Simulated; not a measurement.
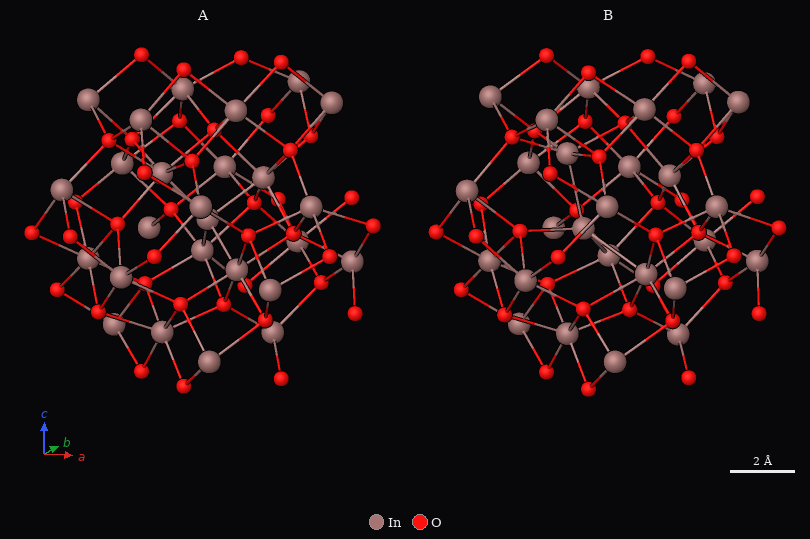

Two geometries of a defect cell of composition In$_{33}$O$_{47}$ (cell charge −2), drawn at one scale. One is the start of a relaxation, the other its converged end. Style: ball-and-stick. Shown: the atoms within 5.8 Å of the atom that moves most (axes of the cell of the calculation (origin shifted)), slightly off an axis.

Computed with DFT, PBEsol, PAW, plane waves. Set-up: plane-wave cutoff 420 eV; k-point mesh 1 × 1 × 1; mesh shifted by (0.25, 0.25, 0.25); collinear spin; atoms relaxed in a fixed cell; force threshold 0.03 eV/Å; at most 80 steps.

**Which one is relaxed?**

Structure B is the relaxed one. An In atom moves most: 0.99 Å along [−3 −2 −1]. By element the largest moves are In 0.99 Å, O 0.29 Å. The cell doesn't change. Some distances before and after: In–In 2.219 → 3.223 Å, In–O 3.000 → 2.154 Å, In–O 2.132 → 2.872 Å, In–In 2.180 → 2.671 Å. New bonds form, among them: In–O (3.00 → 2.15 Å). Bonds break, among them: In–O (2.13 → 2.87 Å). Bond angles that change, for instance: In–In–O 165.8° → 122.0°, In–In–O 101.7° → 70.8°, In–In–O 99.6° → 74.5°. After 10 geometry steps the energy has fallen by 7.856 eV per cell of the calculation. The largest force component goes from 7 to 0.018 eV/Å. The run took 22 s on 1 × NVIDIA GB300 Max-Q with 8 threads of Arm Neoverse-V2, peak memory 2.2 GiB.

Limits of the set-up: the cell is charged, on a uniform background, and energies carry no finite-size correction.
